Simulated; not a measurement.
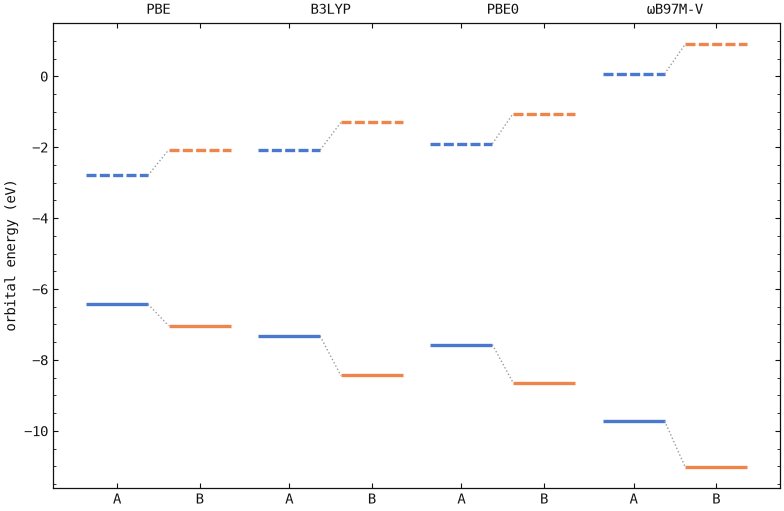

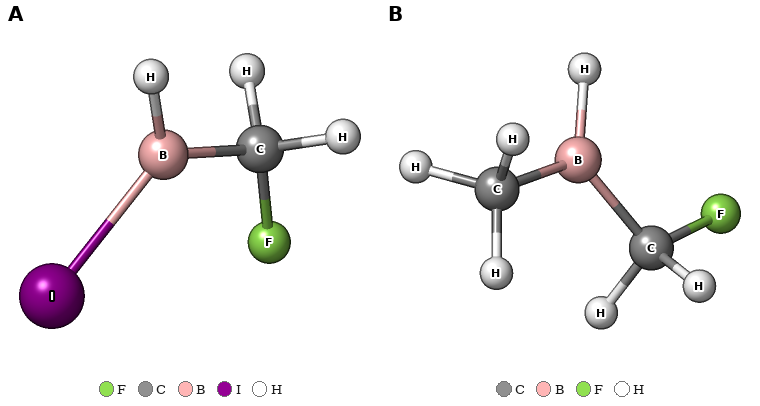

One change: A, CH₃BFI (SMILES FCBI), becomes B, C₂H₆BF (SMILES CBCF). I on B is replaced by CH₃. HOMO (solid) and LUMO (dashed) computed in def2-TZVPP at PBE0-D4/def2-TZVP geometries, both minima by their frequencies, gas phase. Empty levels above zero depend strongly on the basis.

What does the change do to HOMO and LUMO?

PBE: the HOMO falls by 0.61 eV, the LUMO rises by 0.72 eV, and the separation goes from 3.63 to 4.96 eV. B3LYP: the HOMO falls by 1.11 eV, the LUMO rises by 0.78 eV, and the separation goes from 5.25 to 7.14 eV. PBE0: the HOMO falls by 1.07 eV, the LUMO rises by 0.85 eV, and the separation goes from 5.66 to 7.58 eV. ωB97M-V: the HOMO falls by 1.30 eV, the LUMO rises by 0.84 eV, and the separation goes from 9.78 to 11.92 eV.

Do the functionals agree on the effect?

They agree on the direction for both levels; the HOMO shift lies between −1.30 and −0.61 eV and the LUMO shift between 0.72 and 0.85 eV, while the separations themselves differ by up to 7.0 eV between functionals.

Note: core potentials past krypton; spin-orbit coupling is left out, and with I it can shift these values; one conformer of each flexible molecule.
